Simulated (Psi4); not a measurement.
**Property calculation, with input and output: P₂**

P₂ (diphosphorus), computed with wB97M-V/def2-TZVP, RKS (Psi4 1.11).

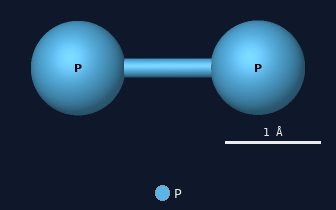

The input geometry (ball-and-stick view, seen on its broad side). Bond lengths as drawn: P–P 1.89 Å.

Input file (calc.in)
```
memory 1.6 GB

molecule molecule1 {
  0 1
  P      0.000000     0.000000     0.000000
  P      0.000000     0.000000     1.893400
  symmetry c1
}

set globals {
  puream               true
  scf_type             pk
  dft_radial_points    15
  dft_spherical_points 26
}

energy_value, wavefunction = energy('wb97m-v/def2-TZVP', return_wfn=True)
oeprop(wavefunction, 'DIPOLE', 'QUADRUPOLE', 'MULLIKEN_CHARGES', 'LOWDIN_CHARGES', title='WB97M-V')
```

Hardware: 1 thread of AMD EPYC (Zen 3), 24 GiB of memory available, shared host.

Run as:
```bash
psi4 calc.in calc.out -n 1
```

Output
```
Psi4 1.11 release

   => Loading Basis Set <=

    Name: DEF2-TZVP
    Role: ORBITAL
    Keyword: BASIS

         ---------------------------------------------------------
                                   SCF
                              RKS Reference
                        1 Threads,   1525 MiB Core
         ---------------------------------------------------------

  ==> Geometry <==

    Molecular point group: c1
    Full point group: D_inf_h

    Geometry (in Angstrom), charge = 0, multiplicity = 1:

       Center              X                  Y                   Z               Mass
    ------------   -----------------  -----------------  -----------------  -----------------
         P            0.000000000000     0.000000000000    -0.946700000000    30.973761998420
         P            0.000000000000     0.000000000000     0.946700000000    30.973761998420

  Running in c1 symmetry.

  Rotational constants: A = ************  B =      0.30363  C =      0.30363 [cm^-1]
  Rotational constants: A = ************  B =   9102.66359  C =   9102.66359 [MHz]
  Nuclear repulsion =   62.884162036944126

  Charge       = 0
  Multiplicity = 1
  Electrons    = 30
  Nalpha       = 15
  Nbeta        = 15

  ==> Algorithm <==

  SCF Algorithm Type is PK.
  DIIS enabled.
  MOM disabled.
  Fractional occupation disabled.
  Guess Type is SAD.
  Energy threshold   = 1.00e-06
  Density threshold  = 1.00e-06
  Integral threshold = 1.00e-12

  ==> Primary Basis <==

  Basis Set: DEF2-TZVP
    Blend: DEF2-TZVP
    Number of shells: 26
    Number of basis functions: 74
    Number of Cartesian functions: 84
    Spherical Harmonics?: true
    Max angular momentum: 3

  ==> DFT Potential <==

   => LibXC <=

    Version 7.1.2

   => Composite Functional: WB97M-V <=

    wB97M-V Hyb-GGA Exchange-Correlation Functional

    Deriv               =              1
    GGA                 =           TRUE
    Meta                =           TRUE

    Exchange Hybrid     =           TRUE
    MP2 Hybrid          =          FALSE

   => Exchange-Correlation Functionals <=

    1.0000   wB97M-V exchange-correlation functional

   => Exact (HF) Exchange <=

    0.8500            HF,LR [omega = 0.3000]
    0.1500               HF

   => LibXC Density Thresholds  <==

    XC_HYB_MGGA_XC_WB97M_V:  1.00E-13

   => VV10 Non-Local Parameters <=

    VV10 B              =     6.0000E+00
    VV10 C              =     1.0000E-02

   => Molecular Quadrature <=

    Radial Scheme          =       TREUTLER
    Pruning Scheme         =           NONE
    Nuclear Scheme         =       TREUTLER

    Blocking Scheme        =         OCTREE
    BS radius alpha        =              1
    Pruning alpha          =              1
    Radial Points          =             15
    Spherical Points       =             26
    Total Points           =            738
    Total Blocks           =             11
    Max Points             =             91
    Max Functions          =             74
    Weights Tolerance      =       1.00E-15

  ==> Integral Setup <==

  Using in-core PK algorithm.
   Calculation information:
      Number of atoms:                   2
      Number of AO shells:              26
      Number of primitives:             54
      Number of atomic orbitals:        84
      Number of basis functions:        74

      Integral cutoff                 1.00e-12
      Number of threads:                 1

  Performing in-core PK
  Using 11555100 doubles for integral storage.
  We computed 58510 shell quartets total.
  Whereas there are 61776 unique shell quartets.

  Computing range-separated integrals for PK
  We computed 58510 wK shell quartets total.
  Whereas there are 61776 wK unique shell quartets.

  ==> DiskJK: Disk-Based J/K Matrices <==

    J tasked:                  Yes
    K tasked:                  Yes
    wK tasked:                 Yes
    Omega:               3.000E-01
    Memory [MiB]:             1140
    Schwarz Cutoff:          1E-12

  Cached 100.0% of DFT collocation blocks in 0.004 [GiB].

  Minimum eigenvalue in the overlap matrix is 1.5969008412E-03.
  Reciprocal condition number of the overlap matrix is 3.9217803599E-04.
    Using symmetric orthogonalization.

  ==> Pre-Iterations <==

  SCF Guess: Superposition of Atomic Densities via on-the-fly atomic UHF (no occupation information).

   -------------------------
    Irrep   Nso     Nmo
   -------------------------
     A         74      74
   -------------------------
    Total      74      74
   -------------------------

  ==> Iterations <==

                        Total Energy        Delta E     RMS |[F,P]|

   @RKS iter SAD:  -682.03991329904977   -6.82040e+02   0.00000e+00
   @RKS iter   1:  -682.57444972446115   -5.34536e-01   4.95501e-03 ADIIS/DIIS
   @RKS iter   2:  -682.59398033667458   -1.95306e-02   2.13357e-03 ADIIS/DIIS
   @RKS iter   3:  -682.59865324968359   -4.67291e-03   1.19123e-04 ADIIS/DIIS
   @RKS iter   4:  -682.59869085563946   -3.76060e-05   2.54988e-05 DIIS
   @RKS iter   5:  -682.59869434556936   -3.48993e-06   4.75501e-06 DIIS
   @RKS iter   6:  -682.59869450614724   -1.60578e-07   7.66325e-07 DIIS
  Energy and wave function converged.

  ==> Post-Iterations <==

   Electrons on quadrature grid:
      Ntotal   =   30.0591544675 ; deviation = 5.915e-02

    Orbital Energies [Eh]
    ---------------------

    Doubly Occupied:

       1A    -77.390146     2A    -77.390126     3A     -6.731924
       4A     -6.731469     5A     -4.852245     6A     -4.852050
       7A     -4.852050     8A     -4.851871     9A     -4.851871
      10A     -4.850172    11A     -0.792901    12A     -0.565548
      13A     -0.382014    14A     -0.369204    15A     -0.369204

    Virtual:

      16A     -0.018037    17A     -0.018037    18A      0.119736
      19A      0.226787    20A      0.258164    21A      0.258164
      22A      0.294935    23A      0.295873    24A      0.301215
      25A      0.323049    26A      0.352889    27A      0.352889
      28A      0.362374    29A      0.362374    30A      0.448585
      31A      0.455496    32A      0.556599    33A      0.634599
      34A      0.665685    35A      0.665685    36A      0.883108
      37A      1.138992    38A      1.204538    39A      1.204538
      40A      1.241106    41A      1.273135    42A      1.275630
      43A      1.278543    44A      1.327956    45A      1.330148
      46A      1.350915    47A      1.350915    48A      1.416104
      49A      1.416104    50A      1.434136    51A      1.481981
      52A      1.481981    53A      1.487894    54A      1.515467
      55A      1.515467    56A      1.569365    57A      1.569365
      58A      1.602991    59A      1.602991    60A      1.753563
      61A      1.756866    62A      1.844022    63A      2.099084
      64A      2.224432    65A      2.224432    66A      2.432230
      67A      7.335186    68A      7.335186    69A      7.406610
      70A      7.406610    71A      7.472150    72A      7.769100
      73A     13.023345    74A     14.734192

    Final Occupation by Irrep:
              A
    DOCC [    15 ]
    NA   [    15 ]
    NB   [    15 ]

  @RKS Final Energy:  -682.59869450614724

   => Energetics <=

    Nuclear Repulsion Energy =             62.8841620369441259
    One-Electron Energy =               -1069.0408950717549033
    Two-Electron Energy =                 359.0467017636966034
    DFT Exchange-Correlation Energy =     -35.6141095993653991
    Empirical Dispersion Energy =           0.0000000000000000
    VV10 Nonlocal Energy =                  0.1254463643324142
    Total Energy =                       -682.5986945061471260

Computation Completed

Properties will be evaluated at   0.000000,   0.000000,   0.000000 [a0]

Properties computed using the SCF density matrix

 Multipole Moments:

 ------------------------------------------------------------------------------------
     Multipole            Electronic (a.u.)      Nuclear  (a.u.)        Total (a.u.)
 ------------------------------------------------------------------------------------

 L = 1.  Multiply by 2.5417464519 to convert [e a0] to [Debye]
 Dipole X            :          0.0000000            0.0000000            0.0000000
 Dipole Y            :          0.0000000            0.0000000            0.0000000
 Dipole Z            :         -0.0000000            0.0000000           -0.0000000
 Magnitude           :                                                    0.0000000

 ------------------------------------------------------------------------------------

	total time  =          5 seconds =       0.08 minutes

Properties will be evaluated at   0.000000,   0.000000,   0.000000 [a0]

Properties computed using the WB97M-V density matrix

 Multipole Moments:

 ------------------------------------------------------------------------------------
     Multipole            Electronic (a.u.)      Nuclear  (a.u.)        Total (a.u.)
 ------------------------------------------------------------------------------------

 L = 1.  Multiply by 2.5417464519 to convert [e a0] to [Debye]
 Dipole X            :          0.0000000            0.0000000            0.0000000
 Dipole Y            :          0.0000000            0.0000000            0.0000000
 Dipole Z            :         -0.0000000            0.0000000           -0.0000000
 Magnitude           :                                                    0.0000000

 L = 2.  Multiply by 1.3450342976 to convert [e a0^2] to [Debye ang]
 Quadrupole XX       :        -19.3379417            0.0000000          -19.3379417
 Quadrupole XY       :          0.0000000            0.0000000            0.0000000
 Quadrupole XZ       :         -0.0000000            0.0000000           -0.0000000
 Quadrupole YY       :        -19.3379417            0.0000000          -19.3379417
 Quadrupole YZ       :          0.0000000            0.0000000            0.0000000
 Quadrupole ZZ       :       -114.4379451           96.0160296          -18.4219154
 Traceless XX        :         31.7000011          -32.0053432           -0.3053421
 Traceless YY        :         31.7000011          -32.0053432           -0.3053421
 Traceless ZZ        :        -63.4000022           64.0106864            0.6106842

 ------------------------------------------------------------------------------------
  Mulliken Charges: (a.u.)
   Center  Symbol    Alpha    Beta     Spin     Total
       1     P     7.50000  7.50000  0.00000  0.00000
       2     P     7.50000  7.50000  0.00000 -0.00000

   Total alpha = 15.00000, Total beta = 15.00000, Total charge = -0.00000

  Lowdin Charges: (a.u.)
   Center  Symbol    Alpha    Beta     Spin     Total
       1     P     7.50000  7.50000  0.00000  0.00000
       2     P     7.50000  7.50000  0.00000 -0.00000

  Total alpha = 15.00000, Total beta = 15.00000, Total charge =  0.00000

    Psi4 run time: 0:00:05.34
```

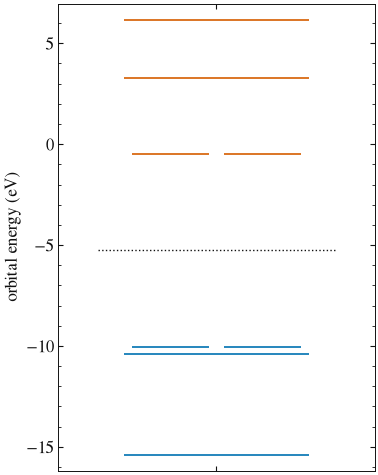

Orbital energies near the frontier; the dotted line parts filled from empty levels, and levels within 0.02 eV of each other stand side by side. Highest filled −10.05 eV, lowest empty −0.49 eV, 9.56 eV apart.

Summary

```csv
quantity,value
outcome,converged
total energy,−682.598695 hartree
basis functions,74
HOMO,−10.05 eV
LUMO,−0.49 eV
dipole moment,0.00 D
wall time,7.2 s
peak memory,0.29 GiB
```

Notes

These settings are looser than, or depart from, a standard set-up, so the numbers are not reference values for this system.
